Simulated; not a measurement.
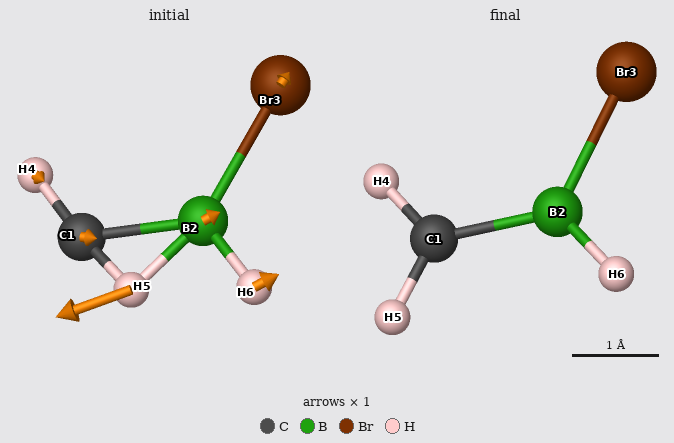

The structure of CH$_{3}$BBr (multiplicity 2) before (left) and after (right) a relaxation, at one scale. The orange arrows give the displacements, at their true length.

Style: ball-and-stick. Shown at a tilt.

The run was meant to prepare an end point of a later path (hydrogen shift) calculation, from a guessed geometry; whether the relaxed structure still is that end point isn't judged here.

Level of theory: UKS BHLYP/def2-SVP.

Input file:
```yaml
crystal:
  periodic: [false, false, false]
  atoms:
    - { symbol: C, position_ang: [-0.43805, -0.12103, -0.67871] }
    - { symbol: B, position_ang: [0.51992, 0.00091, 0.45758] }
    - { symbol: Br, position_ang: [-0.06107, 0.86647, 2.04448] }
    - { symbol: H, position_ang: [-1.45025, 0.25516, -0.64663] }
    - { symbol: H, position_ang: [0.52242, -0.46216, -0.61688] }
    - { symbol: H, position_ang: [1.61838, -0.40376, 0.43724] }
magnetization:
  spin_polarized: true
  initial_magnetization: 1
basis:
  gaussian: { orbitals: def2-SVP }
hamiltonian:
  xc: { name: BHLYP }
relax:
  f_tol: 0.02
  max_steps: 50
```

Run as
```bash
dft run input.yaml --threads 2 --pin off --max-ram 3072MiB --backend cpu --events-out ev --progress --plain --runs-dir out
```

What changed between the two?

The largest move after the best rigid fit is that of H5, 0.96 Å. Largest moves by element: H 0.96 Å, B 0.23 Å, C 0.20 Å, Br 0.19 Å. Near-neighbour distances that change, for instance: B2–H5 1.170 → 2.286 Å, C1–H5 1.021 → 1.087 Å, C1–B2 1.491 → 1.518 Å, B2–H6 1.171 → 1.193 Å. Bonds break: B2–H5 (1.17 → 2.29 Å). Among the angles between lasting bonds that change: B2–C1–H5 51.5° → 121.8°, H4–C1–H5 174.8° → 115.2°. After 9 accepted moves (10 points after the start) the energy has fallen by 438.0 kJ/mol. Largest force component: 7.2 eV/Å at the start, 0.004 eV/Å at the end. The line search rejected the trial step at point 7 of the run, counted from 0.

Cost: the BHLYP/def2-SVP relaxation behind this (6 atoms in its input) took 21 s on 2 threads of Intel Xeon 6975P-C (Granite Rapids), with a peak memory of 0.25 GiB. The host was shared with other jobs. The program was a development build.
